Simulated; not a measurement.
**MgZn5S6: further runs on a relaxed guess**

The task, for MgZn5S6: get its elastic tensor and get the carriers' masses.

Program: an electronic-structure code. Level of theory: DFT PBE, scalar-relativistic, plane waves, PAW. These are calculated values, not measurements.

### 1 Starting point

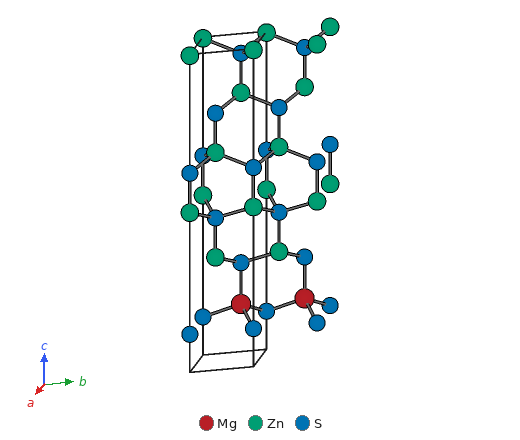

The starting structure, seen slightly off an axis (magnesium red, zinc teal, sulfur blue). 1×2×1 cells are drawn. Atoms on the faces are drawn again on the opposite ones.

As a file:

```
Mg Zn S
1.0
     3.87673    0.00000    0.00000
    -1.93836    3.35734    0.00000
     0.00000    0.00000   19.03209
Mg Zn S
1 5 6
Direct
  0.33333 0.66667 0.16655
  0.00000 0.00000 0.99591
  0.00000 0.00000 0.50213
  0.66667 0.33333 0.66682
  0.66667 0.33333 0.33767
  0.33333 0.66667 0.83122
  0.00000 0.00000 0.11966
  0.00000 0.00000 0.62629
  0.33333 0.66667 0.29644
  0.66667 0.33333 0.79073
  0.66667 0.33333 0.46143
  0.33333 0.66667 0.95514
```

The cell was relaxed beforehand at this level, from a generated guess; it needn't be the stable form of this composition. At a tolerance of 0.02 Å it has space group P3m1 (No. 156); it has 20.64 Å³/atom, an uncorrected energy of -0.92 eV/atom over the elements and, on its mesh, gap 2.11 eV.

### 2 Strained cells: the elastic tensor

input.yaml reads:

```yaml
crystal:
  lattice:
    - [3.8766975191, 0.0, 0.0]
    - [-1.9383487596, 3.3573185343, 0.0]
    - [0.0, 0.0, 19.0325406047]
  atoms:
    - { symbol: Mg, position: [0.3333333333, 0.6666666667, 0.1665424419] }
    - { symbol: Zn, position: [0.0, 0.0, 0.995912115] }
    - { symbol: Zn, position: [0.0, 0.0, 0.5021384745] }
    - { symbol: Zn, position: [0.6666666667, 0.3333333333, 0.6668251249] }
    - { symbol: Zn, position: [0.6666666667, 0.3333333333, 0.3376723299] }
    - { symbol: Zn, position: [0.3333333333, 0.6666666667, 0.8312208552] }
    - { symbol: S, position: [0.0, 0.0, 0.1196477931] }
    - { symbol: S, position: [0.0, 0.0, 0.626294194] }
    - { symbol: S, position: [0.3333333333, 0.6666666667, 0.296451008] }
    - { symbol: S, position: [0.6666666667, 0.3333333333, 0.7907257783] }
    - { symbol: S, position: [0.6666666667, 0.3333333333, 0.4614329318] }
    - { symbol: S, position: [0.3333333333, 0.6666666667, 0.9551369535] }
basis:
  ecutwfc: 420
kpoints:
  mp_grid: { grid: [12, 12, 2] }
hamiltonian:
  xc: pbe
scf:
  occupations: { method: fixed }
output:
  forces: true
  stress: true
  eigenvalues: true
  polarization: {}
elastic:
  mode: relaxed_ion
  stencil: two_point
```

Started as:

```sh
> dft run input.yaml --threads 4 --pin off --max-ram 8192MiB --backend cpu --events-out ev --progress --plain --runs-dir out
```

The program printed:

```text
Warning: RAYON_NUM_THREADS=4 ignored (pool sized by the plan → 4); use --threads N
Engine: dft, x86_64-unknown-linux-gnu
Pseudopotentials: kind: paw
Pseudopotential: Mg, paw, valence charge 10, recommended cutoff 420 eV (normal), Mg.paw
Pseudopotential: Zn, paw, valence charge 12, recommended cutoff 420 eV (normal), Zn.paw
Pseudopotential: S, paw, valence charge 6, recommended cutoff 420 eV (normal), S.paw
Functional definition: PBE
  parameter kappa = 0.804
  parameter beta = 0.06672455060314922
  exchange = pbe_x(kappa = kappa, mu = beta*pi^2/3)
  correlation = pbe_c(beta = beta)
Crystal: 12 atoms, lattice volume = 247.714 Å³
Basis set: ecut = 420 eV, 4911 PW (Γ), exchange–correlation on 54×54×256 points (8 copies of the dense FFT grid, shifted against one another)
Bands: 65, of which v1, the nominal top of the filled ones, is band 53 counted from 1 (52 counted from 0)
Symmetry: 6 space group operations
Space group: P3m1 (ITA 156), of the structure as read, at distance tolerance 6.3e-5 Å
k-points: 38 of 288 (time reversal used)
Non-local potential: Mg, projectors of the file, l = 0: 3, l = 1: 2, l = 2: 1
Non-local potential: Zn, projectors of the file, l = 0: 2, l = 1: 2, l = 2: 3, l = 3: 1
Non-local potential: S, projectors of the file, l = 0: 2, l = 1: 2, l = 2: 2
PAW form: soft (Blöchl's): semilocal exchange-correlation on the pseudo side does not see the compensation charge
PAW one-centre angular grid: Mg, 110 points (default); XC on 64 Gauss nodes
PAW one-centre angular grid: Zn, 590 points (default); XC on 64 Gauss nodes
PAW one-centre angular grid: S, 110 points (default); XC on 64 Gauss nodes
Initial density: superposition of atomic densities (neutral atoms: chi_scale 0, normalization atom), corrected by the library's trained network
Initial wavefunctions: pseudopotential atomic-orbital guess
Functional: x = pbe(κ = 0.804, μ = 0.2195149727645171), c = pbe(β = 0.06672455060314922)
SCF iter   1: F=—  HF=-23942.310182 eV  |F-HF|=—  |Δ(HF+E_count)|=         —  Δρ=7.20e-4  dr2=3.53e-3  ethr=1.77e-3  ⟨swp⟩=4.8  Hψ=9050  notcnv=0  defer=313
preconditioner: auto → Resta (q_TF=auto, 2.368 Å⁻¹)  ε∞=6.0  [insulator: Δε(μ)=2.098 eV  Ē_g=10.483 eV  n_scr=68 (ndim 8)  ℏωp=23.4 eV  f_vac=0.034  ε∞_Penn≈6.0]
SCF iter   2: F=—  HF=-23942.308830 eV  |F-HF|=—  |Δ(HF+E_count)|=   1.35e-3  Δρ=3.96e-4  dr2=9.33e-4  ethr=3.33e-6  ⟨swp⟩=2.3  Hψ=4944  notcnv=0  defer=380
SCF iter   3: F=—  HF=-23942.308866 eV  |F-HF|=—  |Δ(HF+E_count)|=   3.62e-5  Δρ=1.83e-4  dr2=8.69e-5  ethr=8.80e-7  ⟨swp⟩=2.0  Hψ=4365  notcnv=0  defer=380
SCF iter   4: F=—  HF=-23942.308770 eV  |F-HF|=—  |Δ(HF+E_count)|=   9.60e-5  Δρ=9.02e-5  dr2=3.15e-5  ethr=8.20e-8  ⟨swp⟩=2.0  Hψ=4285  notcnv=0  defer=295
SCF iter   5: F=—  HF=-23942.308774 eV  |F-HF|=—  |Δ(HF+E_count)|=   3.26e-6  Δρ=5.49e-5  dr2=9.96e-6  ethr=2.97e-8  ⟨swp⟩=2.0  Hψ=4289  notcnv=0  defer=245
SCF iter   6: F=—  HF=-23942.308772 eV  |F-HF|=—  |Δ(HF+E_count)|=   1.26e-6  Δρ=1.62e-5  dr2=9.65e-7  ethr=9.40e-9  ⟨swp⟩=2.0  Hψ=3947  notcnv=0  defer=214
SCF iter   7: F=—  HF=-23942.308872 eV  |F-HF|=—  |Δ(HF+E_count)|=   9.98e-5  Δρ=4.94e-6  dr2=8.06e-8  ethr=9.10e-10  ⟨swp⟩=2.0  Hψ=4289  notcnv=0  defer=205
SCF iter   8: F=—  HF=-23942.308872 eV  |F-HF|=—  |Δ(HF+E_count)|=   5.19e-8  Δρ=3.10e-6  dr2=1.68e-8  ethr=7.60e-11  ⟨swp⟩=2.0  Hψ=4289  notcnv=0  defer=205
SCF iter   9: F=—  HF=-23942.308872 eV  |F-HF|=—  |Δ(HF+E_count)|=   1.43e-9  Δρ=1.96e-6  dr2=6.25e-9  ethr=1.59e-11  ⟨swp⟩=2.0  Hψ=3909  notcnv=0  defer=205
SCF iter  10: F=—  HF=-23942.308872 eV  |F-HF|=—  |Δ(HF+E_count)|=  9.17e-10  Δρ=5.60e-7  dr2=7.51e-10  ethr=5.90e-12  ⟨swp⟩=2.0  Hψ=3648  notcnv=0  defer=205
SCF iter  11: F=—  HF=-23942.308872 eV  |F-HF|=—  |Δ(HF+E_count)|=  3.82e-10  Δρ=1.24e-7  dr2=4.79e-11  ethr=7.09e-13 (applied; sched 1.00e-12)  ⟨swp⟩=2.0  Hψ=3992  notcnv=0  defer=205
SCF iter  12: F=—  HF=-23942.308872 eV  |F-HF|=—  |Δ(HF+E_count)|=  5.82e-11  Δρ=5.69e-8  dr2=7.54e-12  ethr=4.52e-14 (applied; sched 1.00e-12)  ⟨swp⟩=2.0  Hψ=4075  notcnv=0  defer=205
SCF iter  13: F=—  HF=-23942.308872 eV  |F-HF|=—  |Δ(HF+E_count)|=    0.00e0  Δρ=5.50e-8  dr2=4.50e-12  ethr=7.11e-15 (applied; sched 1.00e-12)  ⟨swp⟩=2.0  Hψ=3961  notcnv=0  defer=205
SCF iter  14: F=—  HF=-23942.308872 eV  |F-HF|=—  |Δ(HF+E_count)|=    0.00e0  Δρ=1.38e-8  dr2=4.23e-13  ethr=4.24e-15 (applied; sched 1.00e-12)  ⟨swp⟩=2.0  Hψ=3809  notcnv=0  defer=205
SCF iter  15: F=-23942.308872 eV  HF=-23942.308872 eV  |F-HF|=3.64e-12  |Δ(HF+E_count)|=  3.64e-12  Δρ=5.64e-9  dr2=7.21e-14  ethr=1.00e-12  ⟨swp⟩=14.3  Hψ=13668  notcnv=0
SCF 1 converged in 15 iterations: F = -23942.308872 eV  dr2 = 7.21e-14
relax step   1: F+E_penalty+E_count = -23942.30887208 eV  Δ(F+E_penalty+E_count) = +0.000e0 eV  max|allowed force component| = 8.138e-4 eV/Å  Δτ_max = 0.0000 Å  (15 SCF iters, accepted)
Initial density: handed on by an earlier stage of this run
Initial wavefunctions: pseudopotential atomic-orbital guess (no wavefunctions were taken with the density)
iter 1 solved again at ethr=1.08e-7 eV; its pass at ethr=3.10e-3 eV (dr2=1.14e-4 eV) is discarded
SCF iter   1: F=—  HF=-23942.308870 eV  |F-HF|=—  |Δ(HF+E_count)|=         —  Δρ=1.61e-4  dr2=7.39e-5  ethr=1.08e-7  ⟨swp⟩=3.1  Hψ=14440  notcnv=0  defer=378
preconditioner: auto → Resta (q_TF=auto, 2.368 Å⁻¹)  ε∞=5.9  [insulator: Δε(μ)=2.113 eV  Ē_g=10.499 eV  n_scr=68 (ndim 8)  ℏωp=23.4 eV  f_vac=0.034  ε∞_Penn≈5.9]
SCF iter   2: F=—  HF=-23942.308775 eV  |F-HF|=—  |Δ(HF+E_count)|=   9.49e-5  Δρ=7.33e-5  dr2=1.44e-5  ethr=6.98e-8  ⟨swp⟩=2.2  Hψ=4137  notcnv=0  defer=346
SCF iter   3: F=—  HF=-23942.308772 eV  |F-HF|=—  |Δ(HF+E_count)|=   3.47e-6  Δρ=7.61e-6  dr2=2.83e-7  ethr=1.36e-8  ⟨swp⟩=2.0  Hψ=4250  notcnv=0  defer=287
SCF iter   4: F=—  HF=-23942.308872 eV  |F-HF|=—  |Δ(HF+E_count)|=   1.00e-4  Δρ=9.76e-6  dr2=1.55e-7  ethr=2.67e-10  ⟨swp⟩=2.0  Hψ=4254  notcnv=0  defer=242
SCF iter   5: F=—  HF=-23942.308872 eV  |F-HF|=—  |Δ(HF+E_count)|=   9.11e-8  Δρ=2.35e-6  dr2=1.97e-8  ethr=1.46e-10  ⟨swp⟩=2.0  Hψ=3909  notcnv=0  defer=242
SCF iter   6: F=—  HF=-23942.308872 eV  |F-HF|=—  |Δ(HF+E_count)|=   3.30e-9  Δρ=6.35e-7  dr2=3.15e-9  ethr=1.86e-11  ⟨swp⟩=2.0  Hψ=3853  notcnv=0  defer=242
SCF iter   7: F=—  HF=-23942.308872 eV  |F-HF|=—  |Δ(HF+E_count)|=  1.89e-10  Δρ=2.47e-7  dr2=3.03e-10  ethr=2.97e-12  ⟨swp⟩=2.0  Hψ=4238  notcnv=0  defer=242
SCF iter   8: F=—  HF=-23942.308872 eV  |F-HF|=—  |Δ(HF+E_count)|=  6.55e-11  Δρ=2.02e-7  dr2=7.12e-11  ethr=2.86e-13 (applied; sched 1.00e-12)  ⟨swp⟩=2.0  Hψ=4289  notcnv=0  defer=242
SCF iter   9: F=—  HF=-23942.308872 eV  |F-HF|=—  |Δ(HF+E_count)|=  7.28e-12  Δρ=9.67e-8  dr2=1.95e-11  ethr=6.71e-14 (applied; sched 1.00e-12)  ⟨swp⟩=2.0  Hψ=3909  notcnv=0  defer=242
SCF iter  10: F=—  HF=-23942.308872 eV  |F-HF|=—  |Δ(HF+E_count)|=  1.09e-11  Δρ=2.94e-8  dr2=2.91e-12  ethr=1.84e-14 (applied; sched 1.00e-12)  ⟨swp⟩=2.0  Hψ=3845  notcnv=0  defer=242
SCF iter  11: F=—  HF=-23942.308872 eV  |F-HF|=—  |Δ(HF+E_count)|=  3.64e-12  Δρ=8.45e-9  dr2=2.50e-13  ethr=2.75e-15 (applied; sched 1.00e-12)  ⟨swp⟩=2.0  Hψ=4259  notcnv=0  defer=242
SCF iter  12: F=-23942.308872 eV  HF=-23942.308872 eV  |F-HF|=0.00e0  |Δ(HF+E_count)|=  7.28e-12  Δρ=2.59e-9  dr2=2.13e-14  ethr=1.00e-12  ⟨swp⟩=4.0  Hψ=8336  notcnv=0
SCF 2 converged in 12 iterations: F = -23942.308872 eV  dr2 = 2.13e-14
relax step   2: F+E_penalty+E_count = -23942.30887218 eV  Δ(F+E_penalty+E_count) = -1.031e-7 eV  max|allowed force component| = 4.397e-4 eV/Å  Δτ_max = 0.0000 Å  (12 SCF iters, accepted)
Initial wavefunctions: those handed on with the density
iter 1 solved again at ethr=1.32e-11 eV; its pass at ethr=3.10e-3 eV (dr2=1.40e-8 eV) is discarded
SCF iter   1: F=—  HF=-23942.308950 eV  |F-HF|=—  |Δ(HF+E_count)|=         —  Δρ=3.70e-6  dr2=2.05e-8  ethr=1.32e-11  ⟨swp⟩=3.3  Hψ=10150  notcnv=0  defer=223
preconditioner: auto → Resta (q_TF=auto, 2.368 Å⁻¹)  ε∞=6.0  [insulator: Δε(μ)=2.112 eV  Ē_g=10.483 eV  n_scr=68 (ndim 8)  ℏωp=23.4 eV  f_vac=0.034  ε∞_Penn≈6.0]
SCF iter   2: F=—  HF=-23942.308872 eV  |F-HF|=—  |Δ(HF+E_count)|=   7.75e-5  Δρ=1.81e-6  dr2=1.20e-8  ethr=1.32e-11  ⟨swp⟩=3.0  Hψ=6257  notcnv=0  defer=223
SCF iter   3: F=—  HF=-23942.308872 eV  |F-HF|=—  |Δ(HF+E_count)|=   1.25e-9  Δρ=1.05e-6  dr2=4.44e-9  ethr=1.13e-11  ⟨swp⟩=1.7  Hψ=2318  notcnv=0  defer=223
SCF iter   4: F=—  HF=-23942.308872 eV  |F-HF|=—  |Δ(HF+E_count)|=  3.53e-10  Δρ=2.66e-7  dr2=3.24e-10  ethr=4.19e-12  ⟨swp⟩=2.0  Hψ=4176  notcnv=0  defer=223
SCF iter   5: F=—  HF=-23942.308872 eV  |F-HF|=—  |Δ(HF+E_count)|=  5.82e-11  Δρ=2.49e-7  dr2=1.62e-10  ethr=3.06e-13 (applied; sched 1.00e-12)  ⟨swp⟩=2.0  Hψ=3909  notcnv=0  defer=223
SCF iter   6: F=—  HF=-23942.308872 eV  |F-HF|=—  |Δ(HF+E_count)|=  5.82e-11  Δρ=5.81e-8  dr2=1.87e-11  ethr=1.53e-13 (applied; sched 1.00e-12)  ⟨swp⟩=2.0  Hψ=3903  notcnv=0  defer=223
SCF iter   7: F=—  HF=-23942.308872 eV  |F-HF|=—  |Δ(HF+E_count)|=    0.00e0  Δρ=2.49e-8  dr2=2.34e-12  ethr=1.77e-14 (applied; sched 1.00e-12)  ⟨swp⟩=2.0  Hψ=3951  notcnv=0  defer=223
SCF iter   8: F=—  HF=-23942.308872 eV  |F-HF|=—  |Δ(HF+E_count)|=  3.64e-12  Δρ=1.16e-8  dr2=3.74e-13  ethr=2.20e-15 (applied; sched 1.00e-12)  ⟨swp⟩=2.0  Hψ=4152  notcnv=0  defer=223
SCF iter   9: F=-23942.308872 eV  HF=-23942.308872 eV  |F-HF|=3.64e-12  |Δ(HF+E_count)|=    0.00e0  Δρ=7.29e-9  dr2=9.95e-14  ethr=1.00e-12  ⟨swp⟩=4.0  Hψ=8601  notcnv=0
SCF 3 converged in 9 iterations: F = -23942.308872 eV  dr2 = 9.95e-14
relax step   3: F+E_penalty+E_count = -23942.30887223 eV  Δ(F+E_penalty+E_count) = -4.628e-8 eV  max|allowed force component| = 1.451e-4 eV/Å  Δτ_max = 0.0000 Å  (9 SCF iters, accepted)
[... from here on, the SCF cycles and remarks between the steps are left out ...]
relax step   4: F+E_penalty+E_count = -23942.30887223 eV  Δ(F+E_penalty+E_count) = -1.772e-9 eV  max|allowed force component| = 7.127e-5 eV/Å  Δτ_max = 0.0000 Å  (9 SCF iters, accepted)
relax step   5: F+E_penalty+E_count = -23942.30887223 eV  Δ(F+E_penalty+E_count) = +1.062e-9 eV  max|allowed force component| = 1.105e-4 eV/Å  Δτ_max = 0.0000 Å  (9 SCF iters, rejected (line search))
relax step   6: F+E_penalty+E_count = -23942.30887223 eV  Δ(F+E_penalty+E_count) = -8.222e-10 eV  max|allowed force component| = 9.437e-6 eV/Å  Δτ_max = 0.0000 Å  (9 SCF iters, accepted)
relax step   1: F+E_penalty+E_count = -23942.30845641 eV  Δ(F+E_penalty+E_count) = +0.000e0 eV  max|allowed force component| = 1.512e-2 eV/Å  Δτ_max = 0.0000 Å  (14 SCF iters, accepted)
relax step   2: F+E_penalty+E_count = -23942.30850445 eV  Δ(F+E_penalty+E_count) = -4.804e-5 eV  max|allowed force component| = 7.281e-3 eV/Å  Δτ_max = 0.0026 Å  (11 SCF iters, accepted)
relax step   3: F+E_penalty+E_count = -23942.30853120 eV  Δ(F+E_penalty+E_count) = -2.675e-5 eV  max|allowed force component| = 1.803e-3 eV/Å  Δτ_max = 0.0024 Å  (11 SCF iters, accepted)
relax step   4: F+E_penalty+E_count = -23942.30853159 eV  Δ(F+E_penalty+E_count) = -3.962e-7 eV  max|allowed force component| = 7.974e-4 eV/Å  Δτ_max = 0.0004 Å  (11 SCF iters, accepted)
relax step   5: F+E_penalty+E_count = -23942.30853167 eV  Δ(F+E_penalty+E_count) = -7.640e-8 eV  max|allowed force component| = 2.730e-4 eV/Å  Δτ_max = 0.0001 Å  (10 SCF iters, accepted)
relax step   6: F+E_penalty+E_count = -23942.30853168 eV  Δ(F+E_penalty+E_count) = -8.098e-9 eV  max|allowed force component| = 3.695e-5 eV/Å  Δτ_max = 0.0000 Å  (9 SCF iters, accepted)
relax step   1: F+E_penalty+E_count = -23942.30845923 eV  Δ(F+E_penalty+E_count) = +0.000e0 eV  max|allowed force component| = 1.490e-2 eV/Å  Δτ_max = 0.0000 Å  (15 SCF iters, accepted)
relax step   2: F+E_penalty+E_count = -23942.30850584 eV  Δ(F+E_penalty+E_count) = -4.661e-5 eV  max|allowed force component| = 7.159e-3 eV/Å  Δτ_max = 0.0026 Å  (11 SCF iters, accepted)
relax step   3: F+E_penalty+E_count = -23942.30853156 eV  Δ(F+E_penalty+E_count) = -2.572e-5 eV  max|allowed force component| = 1.753e-3 eV/Å  Δτ_max = 0.0024 Å  (12 SCF iters, accepted)
relax step   4: F+E_penalty+E_count = -23942.30853195 eV  Δ(F+E_penalty+E_count) = -3.864e-7 eV  max|allowed force component| = 7.702e-4 eV/Å  Δτ_max = 0.0004 Å  (11 SCF iters, accepted)
relax step   5: F+E_penalty+E_count = -23942.30853202 eV  Δ(F+E_penalty+E_count) = -7.097e-8 eV  max|allowed force component| = 2.638e-4 eV/Å  Δτ_max = 0.0001 Å  (10 SCF iters, accepted)
SCF iter   1: F=—  HF=-23942.308611 eV  |F-HF|=—  |Δ(HF+E_count)|=         —  Δρ=2.69e-6  dr2=1.30e-8  ethr=6.10e-11  ⟨swp⟩=5.0  Hψ=22758  notcnv=0  defer=808
SCF iter   2: F=—  HF=-23942.308532 eV  |F-HF|=—  |Δ(HF+E_count)|=   7.89e-5  Δρ=1.58e-6  dr2=5.78e-9  ethr=1.23e-11  ⟨swp⟩=3.0  Hψ=15307  notcnv=0  defer=808
SCF iter   3: F=—  HF=-23942.308532 eV  |F-HF|=—  |Δ(HF+E_count)|=  1.60e-10  Δρ=1.11e-6  dr2=2.78e-9  ethr=5.45e-12  ⟨swp⟩=1.0  Hψ=5158  notcnv=0  defer=808
SCF iter   4: F=—  HF=-23942.308532 eV  |F-HF|=—  |Δ(HF+E_count)|=  2.00e-10  Δρ=2.20e-7  dr2=9.46e-11  ethr=2.63e-12  ⟨swp⟩=2.0  Hψ=9715  notcnv=0  defer=808
SCF iter   5: F=—  HF=-23942.308532 eV  |F-HF|=—  |Δ(HF+E_count)|=  4.73e-11  Δρ=1.65e-7  dr2=5.47e-11  ethr=8.92e-14 (applied; sched 1.00e-12)  ⟨swp⟩=2.0  Hψ=8859  notcnv=0  defer=808
SCF iter   6: F=—  HF=-23942.308532 eV  |F-HF|=—  |Δ(HF+E_count)|=  7.28e-12  Δρ=7.19e-8  dr2=1.26e-11  ethr=5.16e-14 (applied; sched 1.00e-12)  ⟨swp⟩=2.0  Hψ=7502  notcnv=0  defer=808
SCF iter   7: F=—  HF=-23942.308532 eV  |F-HF|=—  |Δ(HF+E_count)|=    0.00e0  Δρ=3.27e-8  dr2=2.68e-12  ethr=1.19e-14 (applied; sched 1.00e-12)  ⟨swp⟩=2.0  Hψ=9692  notcnv=0  defer=808
SCF iter   8: F=—  HF=-23942.308532 eV  |F-HF|=—  |Δ(HF+E_count)|=    0.00e0  Δρ=1.92e-8  dr2=8.84e-13  ethr=2.53e-15 (applied; sched 1.00e-12)  ⟨swp⟩=3.0  Hψ=10677  notcnv=0  defer=808
SCF iter   9: F=—  HF=-23942.308532 eV  |F-HF|=—  |Δ(HF+E_count)|=    0.00e0  Δρ=1.26e-8  dr2=4.41e-13  ethr=8.34e-16 (applied; sched 1.00e-12)  ⟨swp⟩=2.0  Hψ=7335  notcnv=0  defer=808
SCF iter  10: F=-23942.308532 eV  HF=-23942.308532 eV  |F-HF|=0.00e0  |Δ(HF+E_count)|=    0.00e0  Δρ=1.66e-9  dr2=1.25e-14  ethr=1.00e-12  ⟨swp⟩=2.3  Hψ=20262  notcnv=0
SCF 20 converged in 10 iterations: F = -23942.308532 eV  dr2 = 1.25e-14
relax step   6: F+E_penalty+E_count = -23942.30853203 eV  Δ(F+E_penalty+E_count) = -7.814e-9 eV  max|allowed force component| = 4.013e-5 eV/Å  Δτ_max = 0.0000 Å  (10 SCF iters, accepted)
iter 1 solved again at ethr=1.27e-11 eV; its pass at ethr=3.10e-3 eV (dr2=1.35e-8 eV) is discarded
SCF iter   1: F=—  HF=-23942.308611 eV  |F-HF|=—  |Δ(HF+E_count)|=         —  Δρ=2.60e-6  dr2=1.49e-8  ethr=1.27e-11  ⟨swp⟩=2.0  Hψ=19363  notcnv=0  defer=433
SCF iter   2: F=—  HF=-23942.308532 eV  |F-HF|=—  |Δ(HF+E_count)|=   7.89e-5  Δρ=1.27e-6  dr2=3.60e-9  ethr=1.27e-11  ⟨swp⟩=3.0  Hψ=14190  notcnv=0  defer=433
SCF iter   3: F=—  HF=-23942.308532 eV  |F-HF|=—  |Δ(HF+E_count)|=  3.27e-11  Δρ=8.38e-7  dr2=1.56e-9  ethr=3.40e-12  ⟨swp⟩=1.1  Hψ=5169  notcnv=0  defer=433
SCF iter   4: F=—  HF=-23942.308532 eV  |F-HF|=—  |Δ(HF+E_count)|=  8.37e-11  Δρ=5.46e-7  dr2=6.30e-10  ethr=1.47e-12  ⟨swp⟩=1.3  Hψ=5219  notcnv=0  defer=433
SCF iter   5: F=—  HF=-23942.308532 eV  |F-HF|=—  |Δ(HF+E_count)|=  5.46e-11  Δρ=4.23e-7  dr2=3.78e-10  ethr=5.94e-13 (applied; sched 1.00e-12)  ⟨swp⟩=1.0  Hψ=5157  notcnv=0  defer=433
SCF iter   6: F=—  HF=-23942.308532 eV  |F-HF|=—  |Δ(HF+E_count)|=  4.73e-11  Δρ=3.16e-7  dr2=2.18e-10  ethr=3.56e-13 (applied; sched 1.00e-12)  ⟨swp⟩=1.0  Hψ=5157  notcnv=0  defer=433
SCF iter   7: F=—  HF=-23942.308532 eV  |F-HF|=—  |Δ(HF+E_count)|=  1.82e-11  Δρ=2.59e-7  dr2=1.48e-10  ethr=2.06e-13 (applied; sched 1.00e-12)  ⟨swp⟩=1.0  Hψ=5157  notcnv=0  defer=433
SCF iter   8: F=—  HF=-23942.308532 eV  |F-HF|=—  |Δ(HF+E_count)|=  1.46e-11  Δρ=2.20e-7  dr2=1.07e-10  ethr=1.40e-13 (applied; sched 1.00e-12)  ⟨swp⟩=1.0  Hψ=5157  notcnv=0  defer=433
SCF iter   9: F=—  HF=-23942.308532 eV  |F-HF|=—  |Δ(HF+E_count)|=  1.09e-11  Δρ=1.48e-7  dr2=4.93e-11  ethr=1.01e-13 (applied; sched 1.00e-12)  ⟨swp⟩=1.0  Hψ=5159  notcnv=0  defer=433
SCF iter  10: F=-23942.308532 eV  HF=-23942.308532 eV  |F-HF|=7.28e-12  |Δ(HF+E_count)|=  1.09e-11  Δρ=4.53e-9  dr2=4.04e-14  ethr=1.00e-12  ⟨swp⟩=4.0  Hψ=26492  notcnv=0
SCF 21 converged in 10 iterations: F = -23942.308532 eV  dr2 = 4.04e-14
NSCF: frozen V_eff on 88 k-points
```

Wall time 10 min (4 threads of Intel Xeon Platinum 8259CL at 2.50GHz (Skylake/Cascade Lake), shared host).

The run hit its time limit, so its numbers aren't used.

[end of part 1 of 2]
